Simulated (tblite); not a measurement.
# Geometry relaxation, with input and output: C$_{4}$H$_{10}$S

- system: C$_{4}$H$_{10}$S, SMILES CCCCS
- method: GFN2-xTB geometry optimisation, gas phase (tblite 0.8.0)

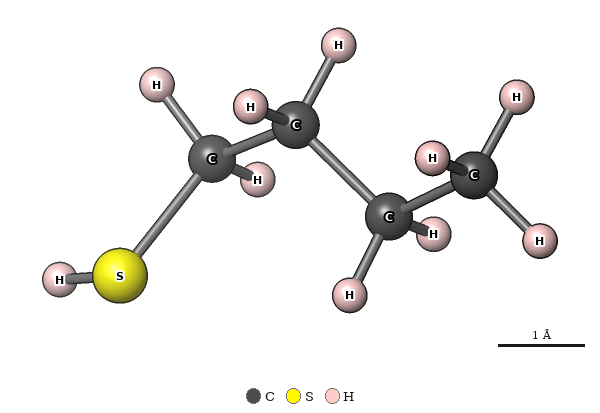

Figure 1. The starting structure (ball-and-stick view, seen at a tilt).

## Input file
```
{"job": {"xc": "GFN2-xTB", "basis": "xTB", "kind": "relax"}, "charge": 0, "multiplicity": 1}
C     -2.198900     0.044700    -0.061000
C     -0.768800     0.082300    -0.549100
C      0.218300    -0.223300     0.608200
C      1.669200    -0.289600     0.154400
S      2.335600     1.310300    -0.345900
H     -2.892100     0.261100    -0.893600
H     -2.376600     0.799800     0.716100
H     -2.460200    -0.931200     0.349200
H     -0.555200     1.059200    -0.972300
H     -0.640300    -0.663800    -1.333100
H     -0.062200    -1.189300     1.045800
H      0.089200     0.523200     1.402800
H      1.779900    -1.004900    -0.653100
H      2.287200    -0.658600     0.992600
H      3.570400     0.888100    -0.636400
```

The first line tells a small driver script what to run in tblite; the rest is the geometry in Å.

Machine: 1 CPU thread, shared host.

Launched with:
```bash
OMP_NUM_THREADS=1 python <driver script> task.json out
```

## Output
```
step      E/eV     max force
  0    -459.95853    1.175
  1    -459.99326    0.392
  2    -459.99878    0.161
  3    -460.00160    0.136
  4    -460.00338    0.158
  5    -460.00541    0.124
  6    -460.00677    0.113
  7    -460.00754    0.080
  8    -460.00810    0.070
  9    -460.00877    0.070
 10    -460.00949    0.082
 11    -460.01005    0.073
 12    -460.01040    0.047
 13    -460.01068    0.055
 14    -460.01103    0.060
 15    -460.01142    0.067
 16    -460.01172    0.045
 17    -460.01194    0.029
 18    -460.01194    0.029
 19    -460.01203    0.026
 20    -460.01231    0.022
 21    -460.01236    0.021
 22    -460.01250    0.020
 23    -460.01257    0.024
 24    -460.01266    0.026
 25    -460.01274    0.023
 26    -460.01282    0.023
 27    -460.01290    0.023
 28    -460.01299    0.031
 29    -460.01310    0.029
 30    -460.01320    0.025
 31    -460.01329    0.027
 32    -460.01339    0.029
 33    -460.01351    0.029
 34    -460.01362    0.022
 35    -460.01371    0.019
 36    -460.01377    0.020
 37    -460.01383    0.019
 38    -460.01387    0.017
 39    -460.01390    0.016
 40    -460.01392    0.012
 41    -460.01394    0.012
 42    -460.01398    0.014
 43    -460.01402    0.018
 44    -460.01406    0.017
 45    -460.01410    0.017
 46    -460.01414    0.018
 47    -460.01418    0.017
 48    -460.01423    0.016
 49    -460.01425    0.012
 50    -460.01427    0.008
 51    -460.01428    0.011
 52    -460.01430    0.013
 53    -460.01432    0.011
 54    -460.01434    0.010
 55    -460.01435    0.011
 56    -460.01436    0.010
 57    -460.01437    0.008
 58    -460.01438    0.007
 59    -460.01439    0.006
 60    -460.01439    0.006
 61    -460.01440    0.007
 62    -460.01440    0.006
 63    -460.01441    0.005
 64    -460.01441    0.006
 65    -460.01442    0.004
```

## Trajectory as extended XYZ (Å, eV, eV/Å), 12 frames, from step=0 to step=65
```
15
Properties=species:S:1:pos:R:3:forces:R:3 step=0 energy=-459.95853
C    -2.1989    0.0447   -0.0610   -0.7510   0.3150  -0.0830
C    -0.7688    0.0823   -0.5491    0.4850  -0.2290   0.5120
C     0.2183   -0.2233    0.6082   -0.5440   0.1870  -0.3100
C     1.6692   -0.2896    0.1544    0.0430  -0.8190   0.8410
S     2.3356    1.3103   -0.3459    0.1130   0.5320  -0.2230
H    -2.8921    0.2611   -0.8936    0.2970  -0.1190   0.3640
H    -2.3766    0.7998    0.7161    0.1050  -0.2120  -0.1960
H    -2.4602   -0.9312    0.3492    0.0700   0.0610  -0.0400
H    -0.5552    1.0592   -0.9723    0.1260   0.1390  -0.0210
H    -0.6403   -0.6638   -1.3331    0.0830  -0.0440  -0.0540
H    -0.0622   -1.1893    1.0458    0.1430   0.0390  -0.1040
H     0.0892    0.5232    1.4028    0.1370  -0.0090  -0.2260
H     1.7799   -1.0049   -0.6531   -0.0400  -0.0060  -0.3320
H     2.2872   -0.6586    0.9926   -0.1410   0.1960  -0.1740
H     3.5704    0.8881   -0.6364   -0.1260  -0.0330   0.0460
15
Properties=species:S:1:pos:R:3:forces:R:3 step=5 energy=-460.00541
C    -2.2089    0.0501   -0.0613   -0.0200   0.0160  -0.0090
C    -0.7635    0.0790   -0.5393    0.0760  -0.0220   0.0160
C     0.2049   -0.2258    0.6028    0.0480  -0.0130   0.0080
C     1.6614   -0.3171    0.1731    0.0750   0.0750  -0.0370
S     2.3271    1.3229   -0.3552   -0.0920  -0.0820   0.0160
H    -2.8859    0.2580   -0.8860   -0.0040   0.0100  -0.0090
H    -2.3731    0.7959    0.7128    0.0100   0.0100   0.0080
H    -2.4583   -0.9269    0.3468    0.0040  -0.0150   0.0090
H    -0.5392    1.0588   -0.9636    0.0490   0.0220   0.0240
H    -0.6302   -0.6633   -1.3287    0.0150  -0.0230  -0.0310
H    -0.0581   -1.1921    1.0403   -0.0440  -0.0270   0.0410
H     0.1018    0.5318    1.3824    0.0190   0.0250  -0.0110
H     1.7742   -0.9968   -0.6730   -0.0020   0.0140   0.0280
H     2.2874   -0.6515    1.0045   -0.0730   0.0120  -0.0730
H     3.5561    0.8850   -0.6311   -0.0620  -0.0020   0.0210
15
Properties=species:S:1:pos:R:3:forces:R:3 step=11 energy=-460.01005
C    -2.2027    0.0519   -0.0639    0.0100   0.0000  -0.0050
C    -0.7538    0.0747   -0.5383   -0.0440   0.0150  -0.0140
C     0.2069   -0.2324    0.6066   -0.0260  -0.0020  -0.0010
C     1.6574   -0.3182    0.1669    0.0020  -0.0210  -0.0010
S     2.2975    1.3228   -0.3602   -0.0240  -0.0090  -0.0070
H    -2.8812    0.2617   -0.8868    0.0160   0.0070  -0.0180
H    -2.3661    0.7971    0.7114    0.0230   0.0120  -0.0020
H    -2.4544   -0.9245    0.3461    0.0080   0.0000  -0.0110
H    -0.5166    1.0580   -0.9504   -0.0060  -0.0190  -0.0120
H    -0.6209   -0.6648   -1.3331    0.0070   0.0250   0.0250
H    -0.0652   -1.1921    1.0542    0.0020  -0.0060   0.0260
H     0.1129    0.5381    1.3749   -0.0110  -0.0080   0.0200
H     1.7744   -0.9983   -0.6762   -0.0220  -0.0210  -0.0290
H     2.2798   -0.6522    0.9952    0.0640  -0.0070   0.0340
H     3.5275    0.8861   -0.6217    0.0010   0.0350  -0.0050
15
Properties=species:S:1:pos:R:3:forces:R:3 step=17 energy=-460.01194
C    -2.1995    0.0552   -0.0672    0.0250   0.0020  -0.0030
C    -0.7505    0.0742   -0.5359    0.0100  -0.0080  -0.0040
C     0.2060   -0.2377    0.6131   -0.0040  -0.0020   0.0060
C     1.6558   -0.3286    0.1671   -0.0150   0.0040   0.0060
S     2.2731    1.3181   -0.3665    0.0050   0.0200  -0.0190
H    -2.8734    0.2678   -0.8937    0.0090   0.0060   0.0150
H    -2.3550    0.8019    0.7085   -0.0240  -0.0050  -0.0080
H    -2.4508   -0.9223    0.3410   -0.0200   0.0200  -0.0070
H    -0.5091    1.0555   -0.9501    0.0030  -0.0050   0.0190
H    -0.6152   -0.6623   -1.3316    0.0050  -0.0220   0.0080
H    -0.0702   -1.1922    1.0702   -0.0020  -0.0130  -0.0260
H     0.1136    0.5352    1.3797    0.0140   0.0020   0.0010
H     1.7654   -1.0074   -0.6796   -0.0130  -0.0090   0.0200
H     2.2928   -0.6547    0.9893   -0.0030  -0.0140  -0.0020
H     3.5126    0.9051   -0.6197    0.0090   0.0240  -0.0070
15
Properties=species:S:1:pos:R:3:forces:R:3 step=23 energy=-460.01257
C    -2.1987    0.0562   -0.0672    0.0000   0.0040  -0.0060
C    -0.7491    0.0725   -0.5348   -0.0040   0.0030   0.0070
C     0.2068   -0.2383    0.6143   -0.0070  -0.0020   0.0010
C     1.6562   -0.3271    0.1676   -0.0120  -0.0200   0.0040
S     2.2724    1.3191   -0.3709   -0.0040   0.0020  -0.0070
H    -2.8710    0.2709   -0.8939    0.0030   0.0060  -0.0120
H    -2.3591    0.8025    0.7076    0.0070   0.0040   0.0000
H    -2.4560   -0.9197    0.3399   -0.0050   0.0010  -0.0030
H    -0.5068    1.0541   -0.9470    0.0010  -0.0100  -0.0070
H    -0.6131   -0.6673   -1.3282   -0.0040   0.0110   0.0140
H    -0.0703   -1.1958    1.0644    0.0130   0.0020   0.0080
H     0.1156    0.5343    1.3812   -0.0050  -0.0150   0.0100
H     1.7616   -1.0099   -0.6756    0.0070  -0.0060  -0.0140
H     2.2922   -0.6564    0.9891    0.0130   0.0110   0.0060
H     3.5150    0.9129   -0.6219   -0.0020   0.0100  -0.0010
15
Properties=species:S:1:pos:R:3:forces:R:3 step=29 energy=-460.01310
C    -2.1996    0.0604   -0.0691   -0.0090   0.0030   0.0040
C    -0.7486    0.0710   -0.5301    0.0060  -0.0110  -0.0030
C     0.2072   -0.2424    0.6182    0.0140  -0.0090  -0.0020
C     1.6559   -0.3304    0.1673    0.0180   0.0230  -0.0040
S     2.2654    1.3178   -0.3796   -0.0150  -0.0010  -0.0040
H    -2.8658    0.2786   -0.8998   -0.0020   0.0120  -0.0090
H    -2.3605    0.8060    0.7057    0.0010   0.0170   0.0060
H    -2.4650   -0.9142    0.3352    0.0010  -0.0110   0.0020
H    -0.5032    1.0495   -0.9475    0.0090   0.0010   0.0110
H    -0.6137   -0.6711   -1.3203    0.0000  -0.0120  -0.0160
H    -0.0653   -1.2024    1.0654   -0.0080  -0.0060   0.0050
H     0.1155    0.5252    1.3902    0.0060  -0.0030  -0.0060
H     1.7618   -1.0153   -0.6752    0.0000   0.0070   0.0150
H     2.2969   -0.6517    0.9886    0.0000   0.0010  -0.0090
H     3.5148    0.9270   -0.6245   -0.0200  -0.0100   0.0080
15
Properties=species:S:1:pos:R:3:forces:R:3 step=35 energy=-460.01371
C    -2.2006    0.0668   -0.0709    0.0120  -0.0010  -0.0020
C    -0.7469    0.0642   -0.5257    0.0040   0.0030   0.0000
C     0.2095   -0.2520    0.6223   -0.0050  -0.0020   0.0040
C     1.6575   -0.3296    0.1672   -0.0050  -0.0060  -0.0030
S     2.2483    1.3203   -0.3936   -0.0080  -0.0120   0.0060
H    -2.8581    0.2935   -0.9072    0.0030  -0.0040   0.0150
H    -2.3598    0.8149    0.7030    0.0100  -0.0140  -0.0050
H    -2.4758   -0.9074    0.3292   -0.0070   0.0170   0.0040
H    -0.4938    1.0414   -0.9418    0.0090   0.0010  -0.0020
H    -0.6161   -0.6788   -1.3166    0.0010   0.0020   0.0050
H    -0.0603   -1.2131    1.0688    0.0010  -0.0140  -0.0110
H     0.1181    0.5119    1.3977   -0.0090   0.0140  -0.0070
H     1.7650   -1.0191   -0.6706    0.0040   0.0010  -0.0100
H     2.3061   -0.6429    0.9856   -0.0060   0.0160   0.0050
H     3.5025    0.9378   -0.6228   -0.0030   0.0010   0.0000
15
Properties=species:S:1:pos:R:3:forces:R:3 step=41 energy=-460.01394
C    -2.1990    0.0693   -0.0715    0.0020   0.0010   0.0020
C    -0.7449    0.0616   -0.5247   -0.0080  -0.0010  -0.0040
C     0.2096   -0.2566    0.6238   -0.0090   0.0010  -0.0080
C     1.6571   -0.3303    0.1670   -0.0050  -0.0030   0.0050
S     2.2396    1.3199   -0.3979    0.0030   0.0110  -0.0030
H    -2.8550    0.2990   -0.9078    0.0020   0.0020   0.0080
H    -2.3557    0.8171    0.7028    0.0090   0.0000  -0.0010
H    -2.4812   -0.9026    0.3288    0.0070   0.0050   0.0000
H    -0.4873    1.0383   -0.9401   -0.0020  -0.0080  -0.0040
H    -0.6158   -0.6821   -1.3151    0.0010   0.0020  -0.0010
H    -0.0586   -1.2198    1.0670    0.0000   0.0050  -0.0020
H     0.1163    0.5086    1.3980   -0.0040  -0.0110   0.0000
H     1.7671   -1.0206   -0.6701    0.0020  -0.0040   0.0040
H     2.3075   -0.6359    0.9862    0.0010  -0.0040   0.0070
H     3.4960    0.9420   -0.6218    0.0020   0.0050  -0.0020
15
Properties=species:S:1:pos:R:3:forces:R:3 step=47 energy=-460.01418
C    -2.1959    0.0733   -0.0707   -0.0040   0.0000   0.0000
C    -0.7442    0.0577   -0.5278    0.0120   0.0000  -0.0020
C     0.2075   -0.2620    0.6216    0.0110  -0.0030   0.0060
C     1.6561   -0.3301    0.1687    0.0080   0.0010   0.0040
S     2.2309    1.3217   -0.4026    0.0000  -0.0080   0.0040
H    -2.8538    0.3073   -0.9035   -0.0120   0.0060  -0.0080
H    -2.3430    0.8214    0.7046   -0.0040   0.0110   0.0060
H    -2.4818   -0.8964    0.3310   -0.0010  -0.0140   0.0050
H    -0.4822    1.0322   -0.9442   -0.0020   0.0090  -0.0080
H    -0.6158   -0.6867   -1.3173   -0.0130  -0.0100  -0.0060
H    -0.0588   -1.2269    1.0620   -0.0030  -0.0090  -0.0070
H     0.1090    0.4989    1.3990    0.0020   0.0060   0.0010
H     1.7715   -1.0243   -0.6646    0.0040   0.0050   0.0030
H     2.3059   -0.6294    0.9910    0.0030   0.0030   0.0020
H     3.4902    0.9512   -0.6225    0.0000   0.0010   0.0000
15
Properties=species:S:1:pos:R:3:forces:R:3 step=53 energy=-460.01432
C    -2.1950    0.0760   -0.0698    0.0010   0.0010  -0.0010
C    -0.7437    0.0559   -0.5305   -0.0040  -0.0020   0.0060
C     0.2074   -0.2653    0.6200    0.0020   0.0000  -0.0040
C     1.6575   -0.3304    0.1712    0.0020   0.0060  -0.0060
S     2.2270    1.3221   -0.4033    0.0020  -0.0020   0.0050
H    -2.8554    0.3121   -0.9006    0.0020   0.0000   0.0030
H    -2.3375    0.8251    0.7060   -0.0040  -0.0050  -0.0040
H    -2.4816   -0.8939    0.3325   -0.0010   0.0090   0.0000
H    -0.4804    1.0298   -0.9490   -0.0010  -0.0110   0.0000
H    -0.6206   -0.6911   -1.3189   -0.0030   0.0060   0.0050
H    -0.0591   -1.2321    1.0565    0.0010   0.0040  -0.0020
H     0.1061    0.4944    1.3986    0.0000  -0.0040  -0.0030
H     1.7762   -1.0252   -0.6609    0.0070  -0.0010   0.0030
H     2.3072   -0.6254    0.9954   -0.0060   0.0020  -0.0040
H     3.4876    0.9560   -0.6227    0.0010  -0.0010   0.0010
15
Properties=species:S:1:pos:R:3:forces:R:3 step=59 energy=-460.01439
C    -2.1951    0.0782   -0.0690   -0.0010  -0.0010   0.0010
C    -0.7443    0.0541   -0.5310   -0.0040  -0.0010  -0.0030
C     0.2078   -0.2678    0.6181   -0.0050   0.0000  -0.0010
C     1.6587   -0.3297    0.1711   -0.0020  -0.0010   0.0020
S     2.2256    1.3234   -0.4025    0.0020   0.0030  -0.0010
H    -2.8555    0.3154   -0.8995    0.0020   0.0000   0.0020
H    -2.3364    0.8274    0.7069    0.0020   0.0010  -0.0030
H    -2.4837   -0.8907    0.3339   -0.0020   0.0020   0.0010
H    -0.4790    1.0260   -0.9519   -0.0010   0.0020   0.0010
H    -0.6248   -0.6939   -1.3186    0.0010  -0.0040  -0.0010
H    -0.0582   -1.2353    1.0528    0.0040  -0.0030   0.0020
H     0.1051    0.4903    1.3980    0.0010   0.0000   0.0010
H     1.7823   -1.0263   -0.6587   -0.0010   0.0040  -0.0050
H     2.3066   -0.6220    0.9974    0.0010  -0.0010   0.0040
H     3.4865    0.9588   -0.6225    0.0030   0.0000   0.0010
15
Properties=species:S:1:pos:R:3:forces:R:3 step=65 energy=-460.01442
C    -2.1955    0.0788   -0.0686    0.0000   0.0010   0.0000
C    -0.7451    0.0526   -0.5316    0.0030  -0.0010   0.0020
C     0.2076   -0.2690    0.6172    0.0020   0.0000   0.0020
C     1.6589   -0.3291    0.1712    0.0000   0.0000  -0.0010
S     2.2262    1.3242   -0.4019    0.0010   0.0030   0.0020
H    -2.8557    0.3166   -0.8988   -0.0030  -0.0010  -0.0030
H    -2.3351    0.8292    0.7063    0.0020   0.0030   0.0010
H    -2.4858   -0.8890    0.3355   -0.0010  -0.0010   0.0010
H    -0.4794    1.0244   -0.9528    0.0000  -0.0020  -0.0010
H    -0.6263   -0.6961   -1.3188   -0.0010  -0.0010   0.0000
H    -0.0564   -1.2372    1.0519   -0.0010   0.0000  -0.0020
H     0.1046    0.4885    1.3975   -0.0030   0.0020   0.0010
H     1.7845   -1.0245   -0.6594   -0.0020  -0.0010  -0.0010
H     2.3057   -0.6211    0.9987    0.0020  -0.0010  -0.0030
H     3.4873    0.9595   -0.6219   -0.0010   0.0000   0.0020
```

## Summary

| quantity | value |
| --- | --- |
| outcome | converged |
| total energy | −460.0144 eV |
| peak memory | 0.24 GiB |

Cost: the GFN2-xTB geometry optimisation behind this (15 atoms in its input) took 0.2 s of wall time on one thread of Arm Neoverse V2. The machine was shared with other jobs.
